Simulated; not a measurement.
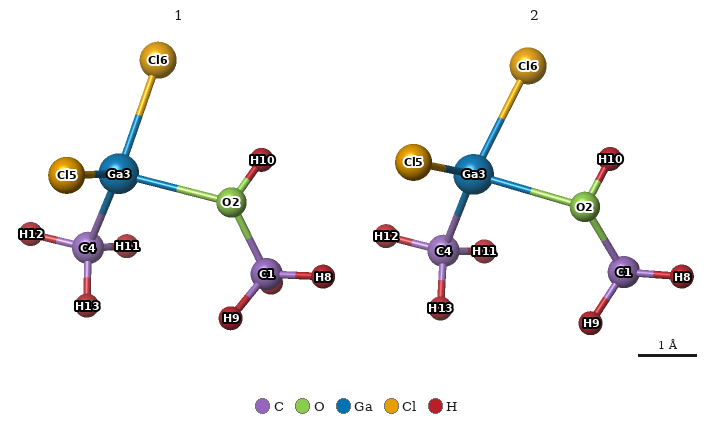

Two geometries of C₂H₇Cl₂GaO, drawn at one scale. One is the start of a relaxation, the other its converged end. A ball-and-stick model, seen from a free direction.

The calculation used RKS PBE0-D4/def2-TZVP. (force threshold 0.005 eV/Å; at most 150 steps)

### Which geometry has the lower energy?

Structure 1 is the relaxed one. The start comes from PBE-D4/def2-SVP. The energy falls by 6.06 kJ/mol in 25 accepted moves (27 points after the start). Largest force component: 0.74 eV/Å at the start, 0.0046 eV/Å at the end. The line search rejected the trial steps at points 20, 24 of the run, counted from 0. The forces were under the threshold at step 8 (counted from 0), but the run went on from there. The atom that moves furthest after the best rigid fit is a Cl atom (0.28 Å). By element the largest moves are Cl 0.28 Å, H 0.25 Å, O 0.19 Å, C 0.08 Å, Ga 0.03 Å. Near-neighbour distances that change, for instance: Cl–Ga 2.229 → 2.189 Å, Ga–O 2.130 → 2.094 Å, H–O 0.987 → 0.966 Å, C–H 1.111 → 1.092 Å. Bond angles that change, for instance: Ga–O–H 95.4° → 104.5°, O–Ga–Cl 85.9° → 89.4°, C–O–Ga 121.9° → 124.4°.

Time and hardware: the PBE0-D4/def2-TZVP relaxation behind this (13 atoms in its input) took 3.5 min of wall time on 4 threads of Arm Neoverse V2. Launch command: `dft run in.yaml --threads 4 --pin off --events-out ev --progress --plain --max-ram 11315MiB`. The host was shared, and the program was a development build.
